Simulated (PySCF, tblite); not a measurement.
# Si2BH5: diradical character

What do calculations give for the diradical character of Si2BH5 (`B[Si][SiH3]`)?

Computed with tblite 0.8.0 and PySCF 2.14.0 and routines of our own; the level stands in each step. Atoms count from 0.

## 1. The starting structure

8 atoms, charge 0, high-spin multiplicity 3; geometry from: distance geometry.

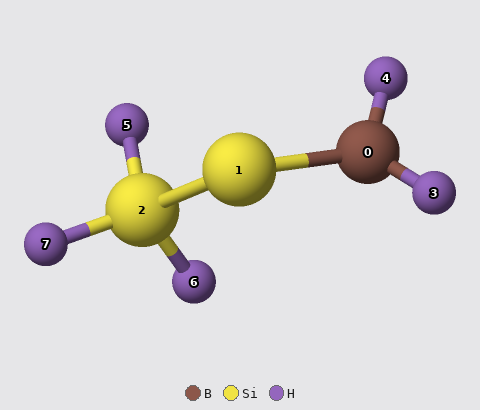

The starting geometry (boron brown, silicon yellow, hydrogen purple).

## 2. Geometry optimisation with GFN2-xTB, multiplicity 3

Job settings and geometry (Å):

```
{"job": {"kind": "relax", "method": "GFN2-xTB"}, "charge": 0, "multiplicity": 3}
B      1.835800    -0.239700     0.151300
Si     0.259700    -0.238800     1.265200
Si    -1.471400     0.121100    -0.074000
H      2.592000    -1.140300     0.229800
H      2.285600     0.803200    -0.207600
H     -1.451400     1.516400    -0.548000
H     -1.283300    -0.709600    -1.258000
H     -2.766900    -0.112300     0.596800
```

Launch:

```
$ OMP_NUM_THREADS=1 python exch_run.py task.json out
```

One launch serves the whole session: the jobs run in the order shown.

Standard output:

```text
step      E/eV     max force
  0    -193.15224    2.247
  1    -193.27948    1.248
  2    -193.35694    1.116
  3    -193.42947    0.929
  4    -193.50065    0.948
  5    -193.53713    0.702
  6    -193.56168    0.420
  7    -193.57804    0.418
  8    -193.59075    0.543
  9    -193.61898    0.697
 10    -193.64362    0.504
 11    -193.66739    0.503
 12    -193.69343    0.589
 13    -193.72229    0.481
 14    -193.74096    0.342
 15    -193.74942    0.352
 16    -193.75897    0.292
 17    -193.77158    0.406
 18    -193.78824    0.547
 19    -193.80812    0.470
 20    -193.82230    0.373
 21    -193.82914    0.324
 22    -193.83602    0.333
 23    -193.84514    0.390
 24    -193.86597    0.503
 25    -193.88211    0.386
 26    -193.89298    0.277
 27    -193.89851    0.253
 28    -193.90408    0.240
 29    -193.90801    0.294
 30    -193.91274    0.208
 31    -193.91672    0.168
 32    -193.91832    0.137
 33    -193.91943    0.098
 34    -193.92028    0.089
 35    -193.92099    0.072
 36    -193.92168    0.074
 37    -193.92221    0.070
 38    -193.92249    0.048
 39    -193.92271    0.054
 40    -193.92301    0.078
 41    -193.92344    0.087
 42    -193.92389    0.065
 43    -193.92421    0.053
 44    -193.92441    0.046
 45    -193.92458    0.057
 46    -193.92478    0.063
 47    -193.92503    0.051
 48    -193.92533    0.047
 49    -193.92569    0.053
 50    -193.92605    0.054
 51    -193.92637    0.048
 52    -193.92671    0.066
 53    -193.92718    0.078
 54    -193.92792    0.078
 55    -193.92873    0.075
 56    -193.92920    0.052
 57    -193.92941    0.040
 58    -193.92951    0.033
 59    -193.92965    0.043
 60    -193.92996    0.069
 61    -193.93045    0.085
 62    -193.93097    0.070
 63    -193.93126    0.032
 64    -193.93135    0.019
```

Relaxation path: (not every step is listed)

| step | energy from step 0 (eV) | largest force (eV/Å) |
| --- | --- | --- |
| 0 | 0.0000 | 2.2466 |
| 1 | -0.1272 | 1.2477 |
| 2 | -0.2047 | 1.1155 |
| 3 | -0.2772 | 0.9289 |
| 4 | -0.3484 | 0.9484 |
| 5 | -0.3849 | 0.7018 |
| 6 | -0.4094 | 0.4196 |
| 7 | -0.4258 | 0.4183 |
| 8 | -0.4385 | 0.5428 |
| 13 | -0.5700 | 0.4809 |
| 18 | -0.6360 | 0.5473 |
| 23 | -0.6929 | 0.3895 |
| 28 | -0.7518 | 0.2397 |
| 33 | -0.7672 | 0.0983 |
| 38 | -0.7703 | 0.0478 |
| 43 | -0.7720 | 0.0530 |
| 48 | -0.7731 | 0.0466 |
| 53 | -0.7749 | 0.0775 |
| 58 | -0.7773 | 0.0327 |
| 59 | -0.7774 | 0.0434 |
| 60 | -0.7777 | 0.0692 |
| 61 | -0.7782 | 0.0851 |
| 62 | -0.7787 | 0.0701 |
| 63 | -0.7790 | 0.0324 |
| 64 | -0.7791 | 0.0192 |

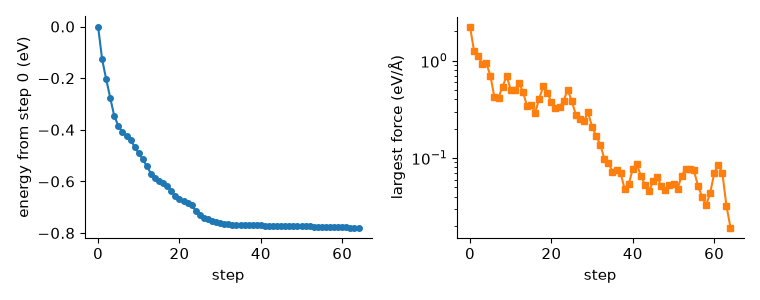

Energy and force, step by step.

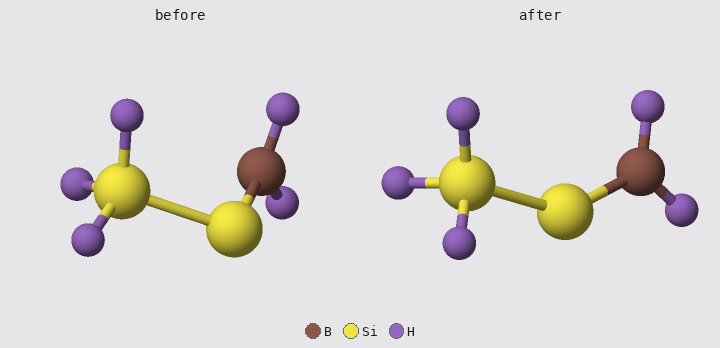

Before and after, at one scale.

Close pairs (by a distance rule), those that changed most:

| bond | before (Å) | after (Å) | change (Å) |
| --- | --- | --- | --- |
| Si1–Si2 | 2.218 | 2.282 | +0.064 |
| B0–Si1 | 1.930 | 1.899 | -0.031 |
| Si2–H6 | 1.459 | 1.476 | +0.017 |
| B0–H4 | 1.191 | 1.179 | -0.013 |
| Si2–H5 | 1.474 | 1.477 | +0.004 |
| B0–H3 | 1.179 | 1.176 | -0.003 |
| Si2–H7 | 1.477 | 1.476 | -0.001 |

The final coordinates are the input of the step that follows.

## 3. Geometry optimisation at PBE0-D3(BJ)/def2-SVP, multiplicity 3

Job settings and geometry (Å):

```
{"job": {"kind": "geom", "xc": "PBE0", "basis": "def2-SVP", "d3": "d3bj", "grid": 1, "mult": 3}, "charge": 0, "multiplicity": 3}
B      2.253258    -0.272767     0.339165
Si     0.377213    -0.518549     0.503039
Si    -1.665467     0.214866    -0.201903
H      3.019374    -0.963788     0.902775
H      2.683616     0.589083    -0.339721
H     -1.932312     1.614320    -0.593330
H     -2.074472    -0.584254    -1.373162
H     -2.642995    -0.060087     0.869507
```

Standard output:

```text
step   0  E = -606.23871394  max force = 0.012174
step   1  E = -606.24340028  max force = 0.008287
step   2  E = -606.24464400  max force = 0.002380
step   3  E = -606.24549144  max force = 0.003635
step   4  E = -606.24579407  max force = 0.003486
step   5  E = -606.24588678  max force = 0.001311
step   6  E = -606.24589863  max force = 0.000368
optimisation converged
```

Wall time 29 s (1 thread of Arm Neoverse N1, shared host); peak memory 0.31 GiB.

Along the way:

| step | energy from step 0 (eV) | largest force component (eV/Å) |
| --- | --- | --- |
| 0 | 0.0000 | 0.6260 |
| 1 | -0.1275 | 0.4261 |
| 2 | -0.1614 | 0.1224 |
| 3 | -0.1844 | 0.1869 |
| 4 | -0.1927 | 0.1793 |
| 5 | -0.1952 | 0.0674 |
| 6 | -0.1955 | 0.0189 |

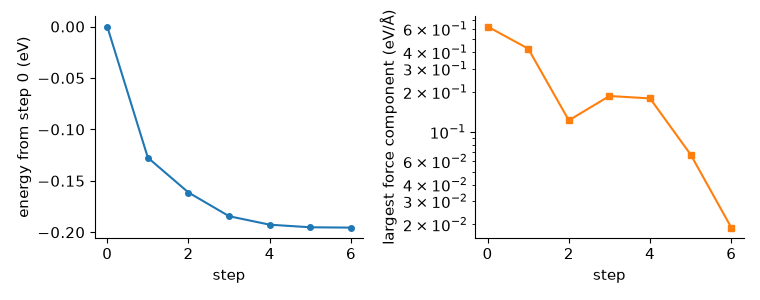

Energy and force, step by step.

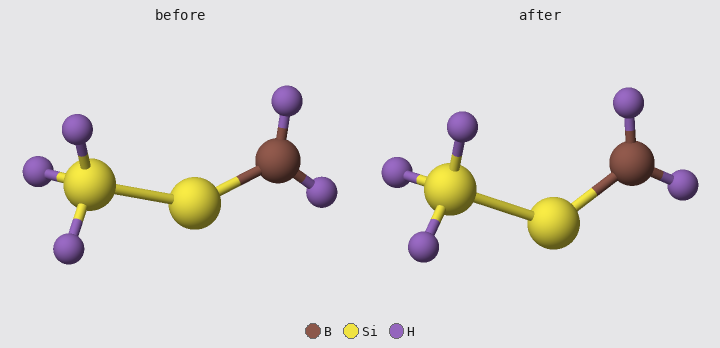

Before and after, at one scale.

Distances of close pairs at the start and the end, largest changes first:

| bond | before (Å) | after (Å) | change (Å) |
| --- | --- | --- | --- |
| Si1–Si2 | 2.282 | 2.346 | +0.064 |
| B0–Si1 | 1.899 | 1.949 | +0.050 |
| B0–H4 | 1.179 | 1.211 | +0.032 |
| B0–H3 | 1.176 | 1.207 | +0.031 |
| Si2–H6 | 1.476 | 1.496 | +0.020 |
| Si2–H5 | 1.477 | 1.497 | +0.019 |
| Si2–H7 | 1.476 | 1.494 | +0.018 |

The end geometry stands in the next job.

| at the end point | value |
| --- | --- |
| point group (found at 0.08 Å tolerance) | C1 |
| dipole moment (D) | n/a |
| ⟨S²⟩ | 2.005 |

## 4. Geometry optimisation at PBE0-D3(BJ)/def2-SVP, multiplicity 1 (broken symmetry allowed)

Job settings and geometry (Å):

```
{"job": {"kind": "geom", "xc": "PBE0", "basis": "def2-SVP", "d3": "d3bj", "grid": 1, "mult": 1, "from_first": true, "bs": true}, "charge": 0, "multiplicity": 1}
B      2.138947    -0.241180     0.325393
Si     0.314850    -0.826815     0.684375
Si    -1.636704     0.142477    -0.185891
H      3.086670    -0.813776     0.804601
H      2.302521     0.718112    -0.395178
H     -1.391953     1.577476    -0.533940
H     -2.060140    -0.597048    -1.415445
H     -2.735976     0.059579     0.822455
```

Standard output:

```text
step   0  E = -606.23691420  max force = 0.001977
step   1  E = -606.23697870  max force = 0.000905
step   2  E = -606.23717713  max force = 0.003333
step   3  E = -606.23746076  max force = 0.001812
step   4  E = -606.23789919  max force = 0.002389
step   5  E = -606.23868603  max force = 0.003277
step   6  E = -606.24005986  max force = 0.004458
step   7  E = -606.24230760  max force = 0.005913
step   8  E = -606.24560144  max force = 0.007251
step   9  E = -606.24936316  max force = 0.007276
step  10  E = -606.25054291  max force = 0.013697
step  11  E = -606.25390476  max force = 0.006484
step  12  E = -606.25536837  max force = 0.004241
step  13  E = -606.25900014  max force = 0.005053
step  14  E = -606.26067620  max force = 0.008239
step  15  E = -606.26305740  max force = 0.004630
step  16  E = -606.25924197  max force = 0.018760
step  17  E = -606.26437279  max force = 0.006303
step  18  E = -606.26539362  max force = 0.006434
step  19  E = -606.26573730  max force = 0.002059
step  20  E = -606.26577578  max force = 0.000835
step  21  E = -606.26579602  max force = 0.000713
step  22  E = -606.26582040  max force = 0.000710
step  23  E = -606.26589035  max force = 0.001365
step  24  E = -606.26931153  max force = 0.017305
step  25  E = -606.24038872  max force = 0.090244
step  26  E = -606.26571936  max force = 0.022464
step  27  E = -606.26940805  max force = 0.032599
step  28  E = -606.27243703  max force = 0.013776
step  29  E = -606.27373190  max force = 0.004966
step  30  E = -606.27424412  max force = 0.006471
step  31  E = -606.27445692  max force = 0.001139
step  32  E = -606.27456833  max force = 0.001165
step  33  E = -606.27472867  max force = 0.002500
step  34  E = -606.27480840  max force = 0.002021
step  35  E = -606.27492065  max force = 0.001535
step  36  E = -606.27497855  max force = 0.001512
step  37  E = -606.27503115  max force = 0.001757
step  38  E = -606.27507091  max force = 0.001426
step  39  E = -606.27512480  max force = 0.001001
step  40  E = -606.27519834  max force = 0.001056
step  41  E = -606.27525552  max force = 0.001400
step  42  E = -606.27528778  max force = 0.001064
step  43  E = -606.27530747  max force = 0.001047
step  44  E = -606.27531951  max force = 0.000635
step  45  E = -606.27532644  max force = 0.000293
optimisation converged
```

Wall time 3.5 min (1 thread of Arm Neoverse N1, shared host); peak memory 0.32 GiB.

Step by step: (not every step is listed) (the energy doesn't fall at every step)

| step | energy from step 0 (eV) | largest force component (eV/Å) |
| --- | --- | --- |
| 0 | 0.0000 | 0.1017 |
| 1 | -0.0018 | 0.0465 |
| 2 | -0.0072 | 0.1714 |
| 3 | -0.0149 | 0.0932 |
| 4 | -0.0268 | 0.1228 |
| 5 | -0.0482 | 0.1685 |
| 6 | -0.0856 | 0.2292 |
| 7 | -0.1468 | 0.3041 |
| 8 | -0.2364 | 0.3729 |
| 11 | -0.4623 | 0.3334 |
| 14 | -0.6466 | 0.4237 |
| 17 | -0.7472 | 0.3241 |
| 20 | -0.7854 | 0.0429 |
| 23 | -0.7885 | 0.0702 |
| 26 | -0.7838 | 1.1551 |
| 29 | -1.0019 | 0.2554 |
| 32 | -1.0246 | 0.0599 |
| 35 | -1.0342 | 0.0789 |
| 38 | -1.0383 | 0.0733 |
| 40 | -1.0418 | 0.0543 |
| 41 | -1.0433 | 0.0720 |
| 42 | -1.0442 | 0.0547 |
| 43 | -1.0447 | 0.0538 |
| 44 | -1.0451 | 0.0327 |
| 45 | -1.0453 | 0.0151 |

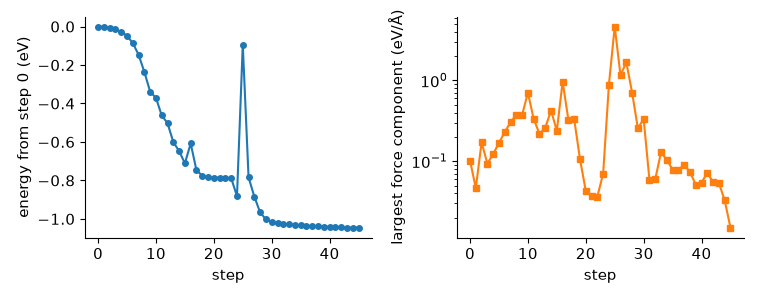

Energy and largest force along the relaxation.

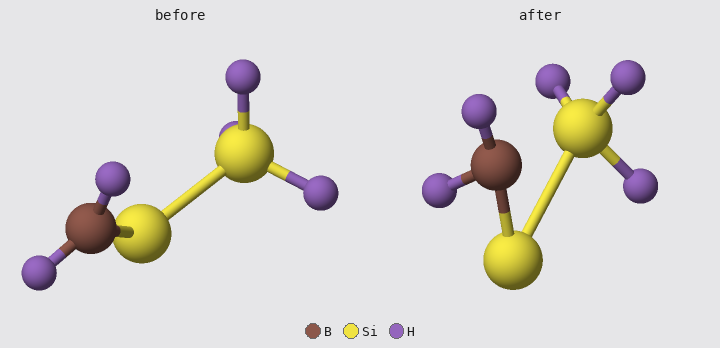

Before and after, at one scale.

Close pairs (by a distance rule), those that changed most:

| bond | before (Å) | after (Å) | change (Å) |
| --- | --- | --- | --- |
| B0–Si2 | 3.829 | 2.135 | -1.695 |
| Si1–Si2 | 2.346 | 2.618 | +0.272 |
| B0–Si1 | 1.949 | 1.838 | -0.111 |
| B0–H4 | 1.211 | 1.317 | +0.106 |
| B0–H3 | 1.207 | 1.201 | -0.006 |
| Si2–H6 | 1.496 | 1.501 | +0.005 |
| Si2–H5 | 1.497 | 1.494 | -0.003 |
| Si2–H7 | 1.494 | 1.493 | -0.001 |

The end geometry:

```
B     1.2181    0.0479    0.0655
Si    0.8375   -1.7424    0.2313
Si   -0.8933    0.1687   -0.2247
H     1.7103    1.1333   -0.0799
H     1.3216   -0.4500    1.2803
H    -0.8548    1.1454   -1.3543
H    -1.6584   -1.0182   -0.7348
H    -1.6628    0.7341    0.9230
```

| at the end point | value |
| --- | --- |
| point group (found at 0.08 Å tolerance) | C1 |
| dipole moment (D) | n/a |
| ⟨S²⟩ | 0.000 |

## 5. Diradical character: CASSCF and SC-NEVPT2/def2-SVP (2,2), geometry of multiplicity 3

Settings changed since step 4:

```diff
@@ -1,2 +1,2 @@
-{"job": {"kind": "geom", "xc": "PBE0", "basis": "def2-SVP", "d3": "d3bj", "grid": 1, "mult": 1, "from_first": true, "bs": true}, "charge": 0, "multiplicity": 1}
+{"job": {"kind": "cas", "basis": "def2-SVP", "active": "magnetic"}, "charge": 0, "high_spin_multiplicity": 3}
 B      2.138947    -0.241180     0.325393
```

Level: CASSCF and SC-NEVPT2/def2-SVP spin states, gas phase.

Standard output:

```text
start orbitals: natural orbitals of the high-spin HF determinant (converged)
active space: 2 electrons in 2 orbitals, 18 closed; orbitals optimised for multiplicities 3 1
macro   0  E = -605.1440169485  dE =  0.000e+00  |g| = 8.467e-02
macro   1  E = -605.1471420017  dE = -3.125e-03  |g| = 3.459e-02
macro   2  E = -605.1479918618  dE = -8.499e-04  |g| = 1.399e-02
macro   3  E = -605.1481242130  dE = -1.324e-04  |g| = 1.037e-02
macro   4  E = -605.1482161848  dE = -9.197e-05  |g| = 3.436e-03
macro   5  E = -605.1482222771  dE = -6.092e-06  |g| = 1.633e-03
macro   6  E = -605.1482239796  dE = -1.702e-06  |g| = 8.811e-04
macro   7  E = -605.1482245347  dE = -5.552e-07  |g| = 6.939e-04
macro   8  E = -605.1482249748  dE = -4.401e-07  |g| = 5.402e-04
macro   9  E = -605.1482251942  dE = -2.194e-07  |g| = 3.685e-04
macro  10  E = -605.1482252847  dE = -9.048e-08  |g| = 1.866e-04
CASSCF converged, mean energy = -605.1482252847
2S+1 = 3  root 0  E(CAS) = -605.16401660  E(NEVPT2) = -605.41800763  occupations 1.000 1.000
2S+1 = 1  root 0  E(CAS) = -605.13243397  E(NEVPT2) = -605.39031493  occupations 1.074 0.926
2S+1 = 1  root 1  E(CAS) = -605.09878366  E(NEVPT2) = -605.38301503  occupations 1.363 0.637
2S+1 = 1  root 2  E(CAS) = -605.06469314  E(NEVPT2) = -605.35586906  occupations 1.370 0.630
D(spin-spin) = 0.1302 cm-1, E/D = 0.025
D(spin-orbit) = 0.7097 cm-1, D(total) = 0.8370 cm-1, E/D = 0.004
```

It took 2.6 s on 1 thread of Arm Neoverse N1, shared host; peak memory 0.32 GiB.

From this job:

| quantity | value |
| --- | --- |
| J (CASSCF) | 3466 cm⁻¹ |
| J (NEVPT2) | 3039 cm⁻¹ |
| low less high spin (NEVPT2) | 17.4 kcal/mol |
| diradical index y0 | 0.93 |
| zero-field D | 0.837 cm⁻¹ |

Mulliken spin populations of the high-spin state:

| atom | value (e) |
| --- | --- |
| B0 | 0.25 |
| Si1 | 1.66 |
| Si2 | 0.06 |
| H3 | 0.00 |
| H4 | 0.01 |
| H5 | 0.01 |
| H6 | 0.01 |
| H7 | 0.00 |

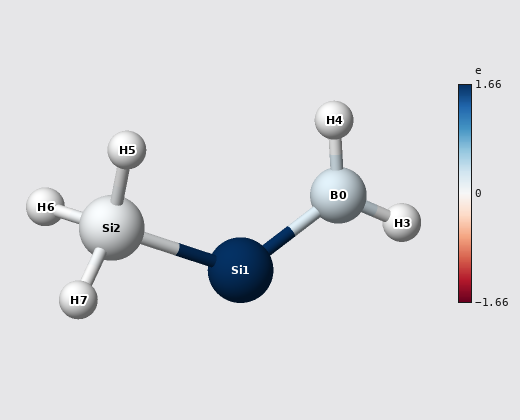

Mulliken spin populations of the high-spin state, as colours on the atoms.

## 6. Diradical character: CASSCF and SC-NEVPT2/def2-SVP (2,2), geometry of multiplicity 3

Settings changed since step 5:

```diff
@@ -1,2 +1,2 @@
-{"job": {"kind": "cas", "basis": "def2-SVP", "active": "magnetic"}, "charge": 0, "high_spin_multiplicity": 3}
+{"job": {"kind": "cas", "basis": "def2-SVP", "active": "natural", "max": 6, "thr": 0.006, "orbitals": "low"}, "charge": 0, "high_spin_multiplicity": 3}
 B      2.138947    -0.241180     0.325393
```

With the program's defaults for keys left out, this is: CASSCF and SC-NEVPT2/def2-SVP spin states, gas phase.

Standard output:

```text
start orbitals: natural orbitals of the high-spin HF determinant (converged)
active space: 2 electrons in 2 orbitals, 18 closed; orbitals optimised for multiplicities 1
macro   0  E = -605.1209630354  dE =  0.000e+00  |g| = 1.703e-01
macro   1  E = -605.1320860201  dE = -1.112e-02  |g| = 4.545e-02
macro   2  E = -605.1334131061  dE = -1.327e-03  |g| = 2.579e-02
macro   3  E = -605.1340592614  dE = -6.462e-04  |g| = 1.840e-02
macro   4  E = -605.1342688906  dE = -2.096e-04  |g| = 9.194e-03
macro   5  E = -605.1343131883  dE = -4.430e-05  |g| = 3.422e-03
macro   6  E = -605.1343208656  dE = -7.677e-06  |g| = 1.966e-03
macro   7  E = -605.1343237811  dE = -2.915e-06  |g| = 1.478e-03
macro   8  E = -605.1343256715  dE = -1.890e-06  |g| = 1.195e-03
macro   9  E = -605.1343269971  dE = -1.326e-06  |g| = 9.217e-04
macro  10  E = -605.1343276314  dE = -6.343e-07  |g| = 5.521e-04
macro  11  E = -605.1343278185  dE = -1.871e-07  |g| = 2.565e-04
macro  12  E = -605.1343278531  dE = -3.458e-08  |g| = 1.119e-04
CASSCF converged, mean energy = -605.1343278531
2S+1 = 3  root 0  E(CAS) = -605.15887684  E(NEVPT2) = -605.41593316  occupations 1.000 1.000
2S+1 = 1  root 0  E(CAS) = -605.13432785  E(NEVPT2) = -605.39159577  occupations 1.085 0.915
2S+1 = 1  root 1  E(CAS) = -605.08584761  E(NEVPT2) = -605.37890229  occupations 1.606 0.394
2S+1 = 1  root 2  E(CAS) = -605.05462936  E(NEVPT2) = -605.36637698  occupations 1.611 0.389
D(spin-spin) = 0.1148 cm-1, E/D = 0.056
D(spin-orbit) = 0.7861 cm-1, D(total) = 0.8957 cm-1, E/D = 0.006
```

Run time: 1.5 s. Hardware: 1 thread of Arm Neoverse N1, shared host; peak memory 0.32 GiB.

J and the spin gap of this run are not to be taken as properties: the orbitals were optimised for multiplicity 1 alone, so the other state lies too high.

(Part 1 of 4 ends here.)
